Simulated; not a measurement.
# CdAs2C (II-IV-V2 ordering on zincblende lattice): optics inputs, tried as typed

Aim: run 2 optics inputs for CdAs2C (II-IV-V2 ordering on zincblende lattice) as typed, and read from each log whether it ends well.

Computed with an electronic-structure code (plane waves, PAW; the settings change from run to run, as each input shows, unless a step's input says otherwise).

5 further runs of the same task are left out: 5 that didn't finish.

## (1) The system as given

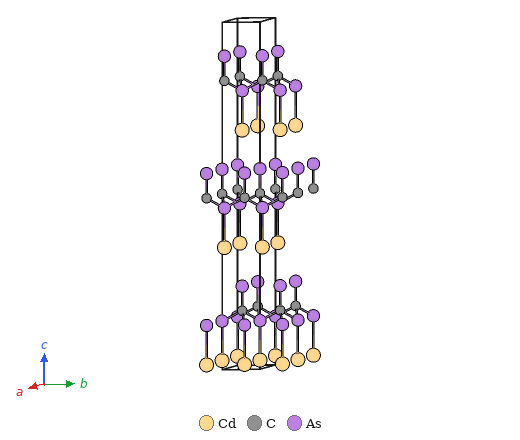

The starting structure, seen slightly off an axis (cadmium orange, carbon grey, arsenic purple). 2×2×1 cells are drawn. The cell drawn here is the conventional one.

Structure file:

```cif
data_structure
_symmetry_space_group_name_H-M 'P 1'
_symmetry_Int_Tables_number 1
_cell_length_a 9.4479
_cell_length_b 9.4479
_cell_length_c 9.4479
_cell_angle_alpha 18.496
_cell_angle_beta 18.496
_cell_angle_gamma 18.496
_cell_volume 74.14
loop_
_atom_site_label
_atom_site_type_symbol
_atom_site_fract_x
_atom_site_fract_y
_atom_site_fract_z
_atom_site_occupancy
Cd1 Cd 0.97359 0.97359 0.97359 1
C1 C 0.49358 0.49358 0.49358 1
As1 As 0.42277 0.42277 0.42277 1
As2 As 0.86006 0.86006 0.86006 1
```

The cell was relaxed beforehand with r2SCAN; those runs aren't shown.

## (2) Run 1

File input.yaml:

```yaml
crystal:
  lattice:
    - [1.5183411116, 0.8766146495, 9.283827448]
    - [-1.5183411116, 0.8766146495, 9.283827448]
    - [0.0, -1.7532292989, 9.283827448]
  atoms:
    - { symbol: Cd, position: [0.9735878241, -0.0264121759, -0.0264121759] }
    - { symbol: C, position: [0.4935819839, 0.4935819839, 0.4935819839] }
    - { symbol: As, position: [0.4227695689, 0.4227695689, 0.4227695689] }
    - { symbol: As, position: [0.8600606231, 0.8600606231, 0.8600606231] }
kpoints:
  mp_grid: { grid: [4, 4, 4] }
hamiltonian:
  xc: pbesol
scf:
  occupations: { method: fermi_dirac, width: 0.02 }
output:
  optics:
    e_range: [0.5, 10]
    de: 40
    sigma: 0.03
    scissors: 0
    scheme: fermi_dirac
    drude_damping: 0.1
    bands: { spectra_wanted_up_to: 10 }
```

Run with:

```sh
$ dft run input.yaml --threads 4 --pin off --max-ram 3686MiB --backend cpu --events-out ev --progress --plain --runs-dir out
```

The program printed, shortened:

```text
Warning: RAYON_NUM_THREADS=4 ignored (pool sized by the plan → 4); use --threads N
[...]
Pseudopotentials: kind: paw
Pseudopotential: Cd, paw, valence charge 20, recommended cutoff 420 eV (normal), Cd.paw
Pseudopotential: C, paw, valence charge 4, recommended cutoff 420 eV (normal), C.paw
Pseudopotential: As, paw, valence charge 15, recommended cutoff 420 eV (normal), As.paw
Functional definition: PBEsol
[...]
Crystal: 4 atoms, lattice volume = 74.141 Å³
Basis set: ecut = 420 eV, 1447 PW (Γ), FFT grids on a1−a3, a2−a3, a3
Bands: 33, of which v1, the nominal top of the filled ones, is band 27 counted from 1 (26 counted from 0)
Symmetry: 6 space group operations
Space group: R3m (ITA 160), of the structure as read, at distance tolerance 4.2e-5 Å
k-points: 13 of 64 (time reversal used)
[...]
SCF iter   1: F=—  HF=-18054.637771 eV  |F-HF|=—  |Δ(HF+E_count)|=         —  Δρ=6.90e-3  dr2=8.85e-2  ethr=1.77e-3  ⟨swp⟩=6.4  Hψ=1663  notcnv=0
[...]
SCF iter  15: F=-18054.618785 eV  HF=-18054.618785 eV  |F-HF|=7.28e-12  |Δ(HF+E_count)|=    0.00e0  Δρ=2.77e-8  dr2=3.19e-12  ethr=1.00e-12  ⟨swp⟩=7.2  Hψ=1164  notcnv=0
[...]
NSCF: frozen V_eff on 13 k-points
[...]
SCF converged after 15 iterations
Free energy (F): -18054.618785 eV
[...]
E sigma→0 (E₀):  -18054.615914 eV
Entropy (-TS):   -0.005742 eV (-1.435 meV/atom)
Fermi energy:    10.630121 eV
[...]
--- Band table (eV; the first three rows and the last of 13) ---
[...]
```

Wall time 74 s (4 threads of Arm Neoverse V2, shared host); peak memory 0.75 GiB.

**Diagnosis.** The run ended without an error, but left no usable result. The energy step is wider than the whole range. Cure: take a step of about 0.05 eV.

## (3) Run 2

input.yaml: that of step 2 with these lines changed.

```diff
@@ -13,3 +13,3 @@
 hamiltonian:
-  xc: pbesol
+  xc: r2scan
 scf:
@@ -18,8 +18,8 @@
   optics:
-    e_range: [0.5, 10]
-    de: 40
-    sigma: 0.03
+    e_range: [0, 30]
+    de: 0.2
+    sigma: 0.05
     scissors: 0
-    scheme: fermi_dirac
+    scheme: gaussian
     drude_damping: 0.1
-    bands: { spectra_wanted_up_to: 10 }
+    bands: scf
```

Run with:

```sh
$ dft run input.yaml --threads 4 --pin off --max-ram 3686MiB --backend cpu --events-out ev --progress --plain --runs-dir out
```

The program printed:

```text
Warning: RAYON_NUM_THREADS=4 ignored (pool sized by the plan → 4); use --threads N
basis.fft_grid_basis auto: the FFT boxes are laid along the combinations [[1, 0, -1], [0, 1, -1], [0, 0, 1]] of the cell's own vectors, 3.037, 3.037 and 9.448 Å long. The dense box has 24×24×72 points. Along the cell's own vectors, as sized, it would have 72×72×72, 9.00 times as many. Of the 6 symmetry operations that the crystal satisfies within crystal.symmetry.tolerance (time reversal apart; of a slab, those that keep its plane) the dense box along the cell's own vectors carries 6, and the one as laid loses 4 of those. basis.fft_grid_basis: typed keeps the cell's own vectors: state it where this run's energies or levels are differenced outside the engine with another run's, or held beside a run that keeps those vectors.
Engine: dft, aarch64-unknown-linux-gnu
[... 1 set-up line as earlier in the session ...]
Pseudopotential: Cd, paw, valence charge 20, recommended cutoff 500 eV (meta_gga), Cd.paw
Pseudopotential: C, paw, valence charge 4, recommended cutoff 500 eV (meta_gga), C.paw
Pseudopotential: As, paw, valence charge 15, recommended cutoff 500 eV (meta_gga), As.paw
Functional definition: r2SCAN
  parameter k0 = 0.174
  parameter k1 = 0.065
  parameter a1 = 4.9479
  exchange = r2scan_x(k0 = k0, k1 = k1, a1 = a1)
  correlation = r2scan_c
Crystal: 4 atoms, lattice volume = 74.141 Å³
Basis set: ecut = 500 eV, 1893 PW (Γ), FFT grids on a1−a3, a2−a3, a3, exchange–correlation on 96×96×288 points (64 copies of the dense FFT grid, shifted against one another)
Bands: 33, of which v1, the nominal top of the filled ones, is band 27 counted from 1 (26 counted from 0)
[... 2 set-up lines as earlier in the session ...]
k-points: 13 of 64 (time reversal used)
Non-local potential: Cd, projectors of the file, l = 0: 3, l = 1: 2, l = 2: 2, l = 3: 1
Non-local potential: C, projectors of the file, l = 0: 2, l = 1: 2, l = 2: 1
Non-local potential: As, projectors of the file, l = 0: 2, l = 1: 2, l = 2: 3, l = 3: 1
PAW form: soft (Blöchl's): semilocal exchange-correlation on the pseudo side does not see the compensation charge
PAW frozen core: Cd, regenerated for the run's functional (the file was generated under x = pbe(κ = 0.804, μ = 0.2195149727645171), c = pbe(β = 0.06672455060314922))
PAW frozen core: C, regenerated for the run's functional (the file was generated under x = pbe(κ = 0.804, μ = 0.2195149727645171), c = pbe(β = 0.06672455060314922))
PAW frozen core: As, regenerated for the run's functional (the file was generated under x = pbe(κ = 0.804, μ = 0.2195149727645171), c = pbe(β = 0.06672455060314922))
PAW one-centre angular grid: Cd, 590 points (default); XC on 160 Gauss nodes
PAW one-centre angular grid: C, 302 points (default); XC on 239 of its mesh's 2573 points in the sphere
PAW one-centre angular grid: As, 590 points (default); XC on 160 Gauss nodes
Initial density: superposition of atomic densities (neutral atoms: chi_scale 0, normalization atom), corrected by the library's trained network
Initial wavefunctions: pseudopotential atomic-orbital guess
Functional: x = r2scan, c = r2scan; τ floored in thin density (d = 2e-4 eV/Å³)
SCF iter   1: F=—  HF=-18246.774427 eV  |F-HF|=—  |Δ(HF+E_count)|=         —  Δρ=7.15e-3  dr2=1.63e-1  dr2_τ=1.11e-1  ethr=1.77e-3  ⟨swp⟩=6.8  Hψ=1658  notcnv=0
preconditioner: auto → Resta (q_TF=auto, 2.588 Å⁻¹)  ε∞=4.5  [insulator: Δε(μ)=0.122 eV  Ē_g=11.748 eV  σ=0.020 eV  W_gap=0.54  n_scr=24 (ndim 8)  ℏωp=22.0 eV  f_vac=0.004  D(μ)=5.17/eV (n_scr^D=58)  ε∞_Penn≈4.5]
SCF iter   2: F=—  HF=-18246.810387 eV  |F-HF|=—  |Δ(HF+E_count)|=   3.60e-2  Δρ=5.59e-3  dr2=1.50e-1  dr2_τ=1.43e-3  ethr=3.02e-4  ⟨swp⟩=2.1  Hψ=590  notcnv=0  defer=24
preconditioner: auto → Kerker (q_TF=auto, 2.588 Å⁻¹)  [metal: Δε(μ)=0.035 eV  Ē_g=11.739 eV  σ=0.020 eV  W_gap=0.40  n_scr=24 (ndim 8)  ℏωp=22.0 eV  f_vac=0.005  D(μ)=4.88/eV (n_scr^D=58)]
SCF iter   3: F=—  HF=-18246.804356 eV  |F-HF|=—  |Δ(HF+E_count)|=   6.03e-3  Δρ=3.39e-3  dr2=2.24e-2  dr2_τ=2.05e-4  ethr=2.77e-4  ⟨swp⟩=2.0  Hψ=459  notcnv=0  defer=24
SCF iter   4: F=—  HF=-18246.802851 eV  |F-HF|=—  |Δ(HF+E_count)|=   1.50e-3  Δρ=9.41e-4  dr2=6.23e-3  dr2_τ=1.42e-5  ethr=4.14e-5  ⟨swp⟩=2.2  Hψ=487  notcnv=0  defer=24
SCF iter   5: F=—  HF=-18246.802054 eV  |F-HF|=—  |Δ(HF+E_count)|=   7.98e-4  Δρ=7.07e-4  dr2=2.11e-3  dr2_τ=1.39e-5  ethr=1.15e-5  ⟨swp⟩=1.5  Hψ=479  notcnv=0  defer=24
SCF iter   6: F=—  HF=-18246.801790 eV  |F-HF|=—  |Δ(HF+E_count)|=   2.64e-4  Δρ=3.38e-4  dr2=4.44e-4  dr2_τ=3.13e-6  ethr=3.90e-6  ⟨swp⟩=1.9  Hψ=527  notcnv=0  defer=24
SCF iter   7: F=—  HF=-18246.801763 eV  |F-HF|=—  |Δ(HF+E_count)|=   2.71e-5  Δρ=1.26e-4  dr2=7.10e-5  dr2_τ=3.00e-7  ethr=8.22e-7  ⟨swp⟩=2.0  Hψ=644  notcnv=0  defer=24
SCF iter   8: F=—  HF=-18246.801762 eV  |F-HF|=—  |Δ(HF+E_count)|=   7.29e-7  Δρ=5.50e-5  dr2=1.49e-5  dr2_τ=7.14e-8  ethr=1.32e-7  ⟨swp⟩=2.0  Hψ=529  notcnv=0  defer=24
SCF iter   9: F=—  HF=-18246.801761 eV  |F-HF|=—  |Δ(HF+E_count)|=   6.89e-7  Δρ=2.85e-5  dr2=3.06e-6  dr2_τ=1.46e-8  ethr=2.75e-8  ⟨swp⟩=2.0  Hψ=621  notcnv=0  defer=24
SCF iter  10: F=—  HF=-18246.801762 eV  |F-HF|=—  |Δ(HF+E_count)|=   2.12e-7  Δρ=1.04e-5  dr2=2.70e-7  dr2_τ=1.82e-9  ethr=5.66e-9  ⟨swp⟩=1.9  Hψ=434  notcnv=0  defer=24
SCF iter  11: F=—  HF=-18246.801762 eV  |F-HF|=—  |Δ(HF+E_count)|=   1.58e-9  Δρ=5.10e-6  dr2=5.87e-8  dr2_τ=5.47e-10  ethr=5.01e-10  ⟨swp⟩=2.0  Hψ=530  notcnv=0  defer=24
SCF iter  12: F=—  HF=-18246.801762 eV  |F-HF|=—  |Δ(HF+E_count)|=   1.63e-9  Δρ=1.73e-6  dr2=7.96e-9  dr2_τ=8.12e-11  ethr=1.09e-10  ⟨swp⟩=2.7  Hψ=745  notcnv=0  defer=24
SCF iter  13: F=—  HF=-18246.801762 eV  |F-HF|=—  |Δ(HF+E_count)|=  2.47e-10  Δρ=4.57e-7  dr2=3.40e-10  dr2_τ=3.33e-12  ethr=1.47e-11  ⟨swp⟩=2.4  Hψ=628  notcnv=0  defer=24
SCF iter  14: F=—  HF=-18246.801762 eV  |F-HF|=—  |Δ(HF+E_count)|=  7.28e-11  Δρ=1.30e-7  dr2=2.46e-11  dr2_τ=4.87e-13  ethr=1.00e-12  ⟨swp⟩=2.0  Hψ=513  notcnv=0  defer=24
SCF iter  15: F=-18246.801762 eV  HF=-18246.801762 eV  |F-HF|=3.64e-12  |Δ(HF+E_count)|=  3.64e-12  Δρ=4.13e-8  dr2=2.44e-12  dr2_τ=1.43e-13  ethr=1.00e-12  ⟨swp⟩=7.4  Hψ=1176  notcnv=0
SCF 1 converged in 15 iterations: F = -18246.801762 eV  dr2 = 2.44e-12
Optics k sum: 0 of 13 k-points
[...]
SCF converged after 15 iterations
Free energy (F): -18246.801762 eV
Harris-Foulkes:  -18246.801762 eV  (|F-HF|=3.64e-12)
Internal energy: -18246.796301 eV  (E = F + TS)
E sigma→0 (E₀):  -18246.799031 eV
Entropy (-TS):   -0.005461 eV (-1.365 meV/atom)
Fermi energy:    10.691344 eV
--- Per-component energies (eV) ---
  E_band       = -945.883594
  E_kinetic    = 798.686552
  E_local      = -6764.788514  (includes V_loc(G=0)·N_el)
  E_nonlocal   = -1279.498389
  E_hartree    = 3437.857423
  E_xc         = -363.473255
  E_vxc        = -479.854720  (∫ρ·V_xc dr)
  E_paw        = -7901.160634  (= ΣΔE_a)
  E_vpaw       = -126.119252  (= ΣTr[D̂ρ^β])
  E_aug_tail   = -0.000001  (compensation charges beyond the density's cutoff)
  E_vtau       = 29.975924  (kinetic-family band-sum trace: ∫τ·v_τ [+ j·A + Jᵃ·Aᵃ] dr)
  E_ewald      = -6170.915124
  E_core_change = -3.504360  (= ΣΔE_core)
  E_smearing   = -0.005461  (= −TS)
  E_closure    = 0.000000  (closes the sum)
  Σ components = -18246.801762   (vs F -18246.801762, Δ=0.00e0)
--- Band table (eV; the first three rows and the last of 13) ---
  k-point 0: bands = ["-94.2934", "-54.4682", "-54.3861", "-54.3861", "-26.4660", "-26.4660", "-26.3443", "-26.3443", "-26.3315", "-25.7374", "-25.7107", "-25.7107", "-25.6954", "-25.6954", "-7.2744", "-2.7402", "1.6362", "2.1847", "2.1847", "2.2742", "2.6964", "2.6964", "5.7269", "7.1063", "9.0088", "9.0088", "13.4711", "14.7744", "15.5385", "15.5385", "15.6566", "16.9038", "16.9038"]
  k-point 1: bands = ["-94.2918", "-54.4660", "-54.4080", "-54.3918", "-26.4695", "-26.4471", "-26.3536", "-26.3466", "-26.3194", "-25.7309", "-25.7095", "-25.7022", "-25.6971", "-25.6947", "-6.0683", "-1.6158", "1.7935", "2.1983", "2.3185", "2.6263", "2.6304", "3.0411", "4.7986", "6.8181", "7.6278", "8.0503", "10.6607", "13.3143", "14.4955", "14.6577", "16.4599", "17.6000", "17.6012"]
  k-point 2: bands = ["-94.2901", "-54.4637", "-54.4299", "-54.3975", "-26.4739", "-26.4282", "-26.3625", "-26.3488", "-26.3069", "-25.7303", "-25.7089", "-25.7026", "-25.6988", "-25.6787", "-3.5448", "-1.0546", "0.9497", "1.5548", "2.0279", "2.5571", "2.6151", "3.1188", "5.4732", "6.2888", "6.6613", "8.2741", "10.8906", "12.2851", "12.5725", "13.4084", "14.4856", "15.8305", "17.7493"]
  k-point 12: bands = ["-94.2934", "-54.4682", "-54.3861", "-54.3861", "-26.4660", "-26.4660", "-26.3443", "-26.3443", "-26.3315", "-25.7374", "-25.7107", "-25.7107", "-25.6954", "-25.6954", "-7.2737", "-2.7535", "1.6521", "2.1846", "2.1846", "2.5411", "2.6964", "2.6964", "4.6062", "8.8634", "9.0089", "9.0089", "11.4780", "14.7592", "15.5345", "15.5345", "16.9083", "16.9083", "17.1098"]
```

Run time: 66 s. Hardware: 4 threads of Arm Neoverse V2, shared host; peak memory 0.93 GiB.

optics.tsv begins:

```
# eps2_relative_error = 0.0404
# drude_weight_relative_error = 0.0733
# drude_damping_ev = 1e-1
# drude_plasma_energy_squared_ev2(xx yy zz xy xz yz) = 48.502058 48.502058 0.816856 0.000000 -0.000000 -0.000000
# drude_plasma_energy_ev(xx yy zz) = 6.964342 6.964342 0.903801
# f_sum_n_eff(xx yy zz) = 13.996586 13.996586 13.104368 of n_electrons = 54.000000
# n_bands = 33
# valid_up_to_ev = 5.082203
```

The dielectric function from optics.tsv (yy equals xx), one row in 2 (narrow peaks fall between the rows), cut at 5.0 eV, above which the bands summed leave lines out:

```
E (eV)   ε₂ xx  ε₂ zz    ε₁ xx  ε₁ zz
  0.20  494.82   8.87  -922.36  -1.51
  0.60   28.96   1.31  -117.44  10.27
  1.00    8.22   0.81   -26.79  12.82
  1.40   17.02   4.00    10.38  17.67
  1.80   23.85   5.83   -12.75  14.66
  2.20   14.37   6.69   -13.30  13.60
  2.60   10.75   9.60    -6.69  17.15
  3.00    9.31  16.32    -5.32  11.77
  3.40    6.79   9.84    -4.75   6.93
  3.80    7.02  16.09    -4.21   6.51
  4.20    3.65  13.59    -2.61   1.30
  4.60    3.86  12.07    -0.64   2.26
  5.00    2.88  11.16     0.01  -4.71
```

## (4) Summary

```tsv
run	settings	ended	result	fault	time
1	PBEsol, 4×4×4, fermi-dirac width 0.03 eV, scissors 0 eV	ended, no usable result		the energy step is wider than the whole range	74 s
2	r2SCAN, 4×4×4, gaussian width 0.05 eV, scissors 0 eV	converged	tallest peak of ε₂: none; ε₂ is largest at the low end of the range (332.8 at 0.20 eV) (complete to 5.0 eV)		66 s
```

**Reading.** 1 ended, no usable result, 1 converged. These numbers test the settings; they aren't properties of the solid.
